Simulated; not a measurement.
# Gate voltage at the highest density: blue phosphorene under 2H-WSSe, AC

A layer charged from one gate needs a voltage that grows with the carrier density; the slope is e over the total capacitance.

**Method.** Plane waves with PAW datasets (the program's set soft_2), PBEsol-D3(BJ); isolated slab, charged sheet 4.5 Å from the outer atoms behind model barriers, atoms held, Fermi-Dirac smearing of 0.02585 eV. The voltage is that of the gate against the layer's Fermi level, from the uncharged case, which has a gap of 0.86 eV.

```
  run  added electrons (10¹³ per cm²)  gate voltage (V)
run 1                           −1.00             −1.05
run 2                           −2.00             −1.71
run 3                           −4.00             −3.01
run 4                           −7.00             −4.98
run 5                          −11.00                 ?
```

Q: Estimate the withheld value from the rows shown.

A least-squares line through the 4 rows shown has slope 0.6545 and intercept −0.3968; no row lies more than 0.01 V off it. The capacitance is 1.602/0.6545 = 2.45 µF/cm², against 1.97 µF/cm² for plates 4.5 Å apart in vacuum; it is the larger, as where the added charge has its centre outside the outer atoms (not examined here). The intercept is mostly the shift of the Fermi level from inside the gap to the band edge. At −11.00 it gives 0.6545 × (−11.00) + (−0.3968) = −7.60 V, beyond the rows fitted. Rounding and scatter of the rows alone allow about ±0.012 V there.

The run itself gives −7.61 V: a miss of −0.01 V, or 0.1 % of the value. The line holds within the rounding of the rows.

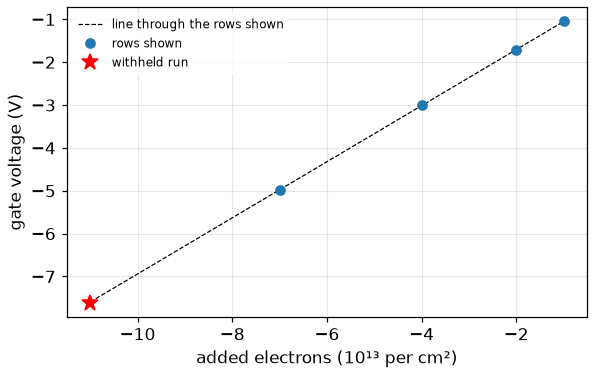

The fit and the withheld run.

**Limits.** The gates are model sheets, not atoms, and low densities sample few k-points. Spin-orbit coupling is left out, which changes the bands of elements this heavy.

Wall times in the study that this comes from, which may hold more runs than are used here (PBEsol-D3(BJ), P2WSeS, 5 atoms, cutoff 420 eV), all on 4 threads of Arm Neoverse V2, shared host:

| run | charge | k-mesh | wall time |
| --- | --- | --- | --- |
| cell relaxation | 0 | 12×12×1 | 53 s |
| SCF, bands and DOS | 0 | 90×90×1 | 5.3 min |
| SCF | +0.008848 | 90×90×1 | 5.4 min |
| SCF | +0.017696 | 90×90×1 | 5.6 min |
| SCF | +0.035392 | 90×90×1 | 6 min |
| SCF | +0.061935 | 90×90×1 | 5.5 min |
| SCF | +0.097327 | 90×90×1 | 5.8 min |
| SCF, bands and DOS | -0.017696 | 90×90×1 | 6.7 min |
| SCF, bands and DOS | -0.053087 | 90×90×1 | 6.6 min |

[Logs are printed without paths, hosts, clocks, repeated set-up lines and the standing remarks that a program may print on its own settings, such as how far it seeks lower states.]
